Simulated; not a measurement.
FGeH₃S₃ (SMILES [F][Ge]([SH])([SH])[SH])

Input file:

```
crystal:
  periodic: [false, false, false]
  atoms:
    - {symbol: F, position_ang: [-1.658862, 0.464966, 1.092679]}
    - {symbol: Ge, position_ang: [-0.187778, 0.216447, 0.206349]}
    - {symbol: S, position_ang: [1.494987, 0.205095, 1.619813]}
    - {symbol: S, position_ang: [0.187710, 1.892943, -1.163990]}
    - {symbol: S, position_ang: [-0.632087, -1.697910, -0.791613]}
    - {symbol: H, position_ang: [0.918775, -0.741887, 2.380923]}
    - {symbol: H, position_ang: [-0.638115, 1.385830, -2.095164]}
    - {symbol: H, position_ang: [0.607569, -1.782685, -1.304796]}
basis:
  gaussian: {orbitals: def2-TZVPP}
hamiltonian: {xc: pbe0, dispersion: d4}
output: {orbitals: {seedname: orbitals}}
```

Command:

```sh
dft run in.yaml --threads 4 --pin off --events-out ev --progress --plain --max-ram 10444MiB
```

Geometry: PBE0-D4/def2-TZVP.

The calculation used an electronic-structure code, RKS PBE0-D4/def2-TZVPP.

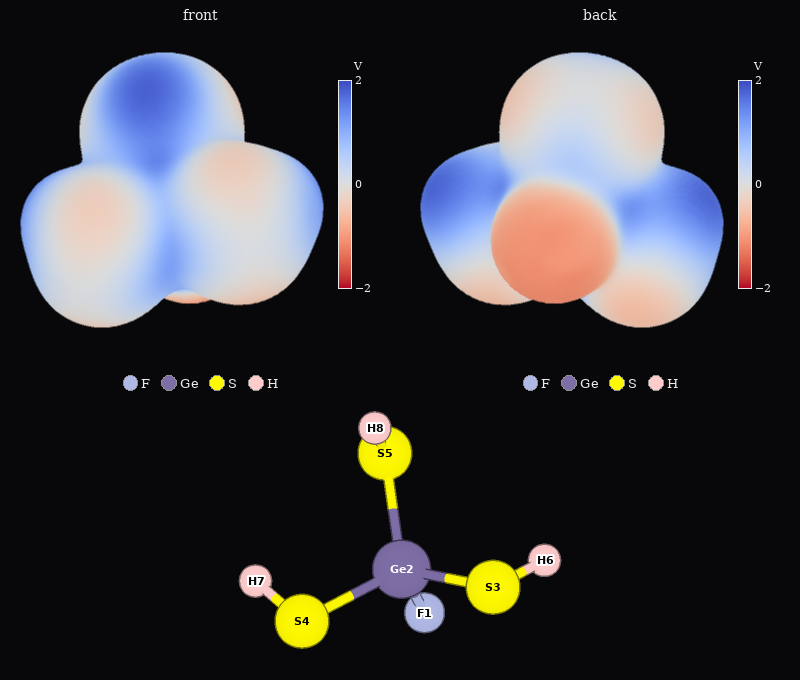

Figure 1. The molecular electrostatic potential painted on the density surface at 0.002 e/bohr³, seen from the front and from behind; the colour scale runs from red (negative) to blue (positive). The bare structure is drawn below in the same view.

### Describe the electrostatic potential map.

The most negative region (about −1.1 V) lies over F1, the most positive (about +1.7 V) over H6, H7 and H8.

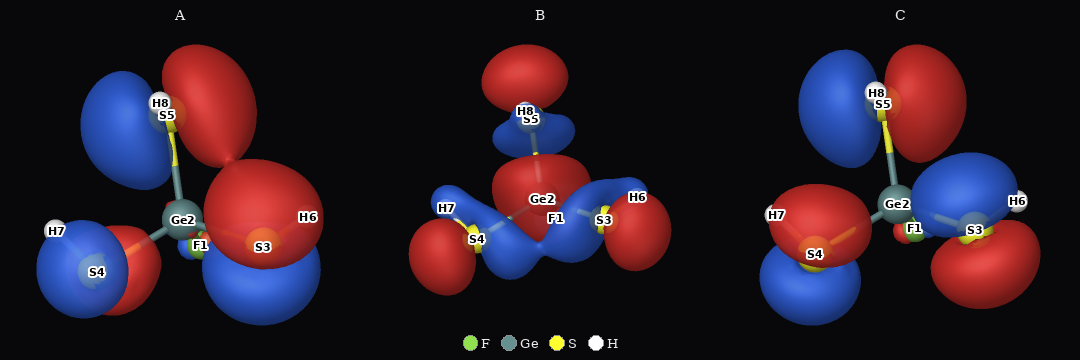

Figure 2. Three frontier orbitals at ±0.08 Å⁻³ᐟ² (red and blue are the two phases), in no order.

### Order the three orbitals by energy and name them.

A is the HOMO−1 (−8.22 eV). By Hirshfeld shares it lies mainly on S5 (about 40 %), S3 (about 35 %), S4 (about 15 %) and Ge2 (about 10 %); largely a combination of lone pairs on S5, S3 and S4. C is the HOMO (−7.81 eV). By Hirshfeld shares it lies mainly on S5 (about 35 %), S3 (about 30 %) and S4 (about 20 %); largely a combination of lone pairs on S5, S3 and S4. B is the LUMO (−1.37 eV). Its weight (Hirshfeld) is mainly on Ge2 (about 25 %), S5 (about 25 %), S4 (about 20 %) and S3 (about 20 %).

### What is the HOMO–LUMO gap?

6.44 eV between the orbital energies.

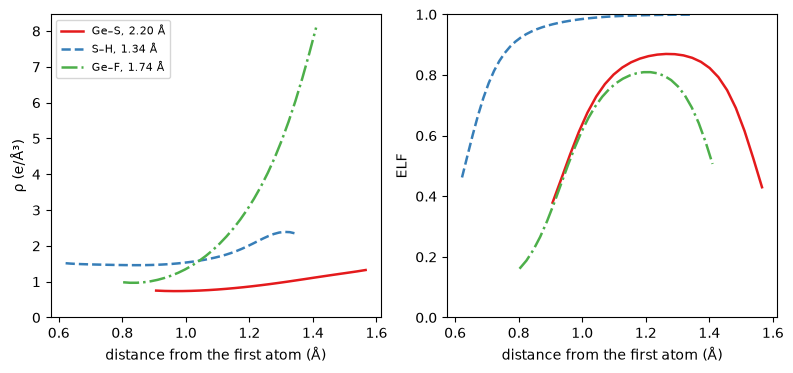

Figure 3. Total electron density and electron localisation function along straight lines between neighbouring atoms. The curves leave out the atomic cores.

### What can be read from the curves?

Ge–S (2.20 Å): ρ at the midpoint is about 0.78 e/Å³; the ELF peaks at about 0.85 in the valence shell of S, 0.9 Å from its nucleus, and is about 0.80 at the midpoint.
S–H (1.34 Å): the density is about 1.5 e/Å³ at the midpoint; the ELF climbs to about 1 towards the hydrogen, as it does in any bond to H.
Ge–F (1.74 Å): ρ at the midpoint is about 0.98 e/Å³; the ELF peaks at about 0.80 in the valence shell of F, 0.5 Å from its nucleus, and is about 0.25 at the midpoint.

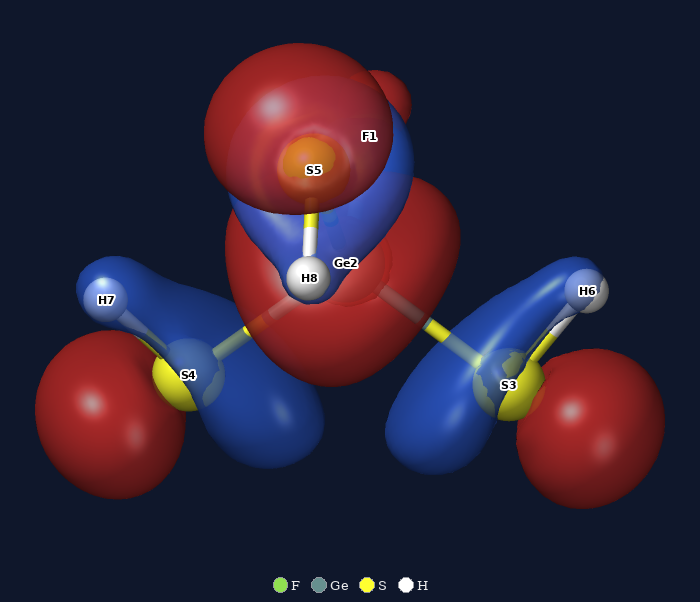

Figure 4. The LUMO at ±0.1 Å⁻³ᐟ² (red and blue are the two phases), seen from one side.

### What is the character of this orbital?

It lies mainly on Ge2 (about 25 %), S5 (about 25 %), S4 (about 20 %) and S3 (about 20 %). Its energy is −1.37 eV.

A run of the PBE0-D4/def2-TZVPP single point behind this (8 atoms in its input) took 5 s of wall time on 4 threads of Arm Neoverse V1. The host was shared with other jobs. The program was a development build.
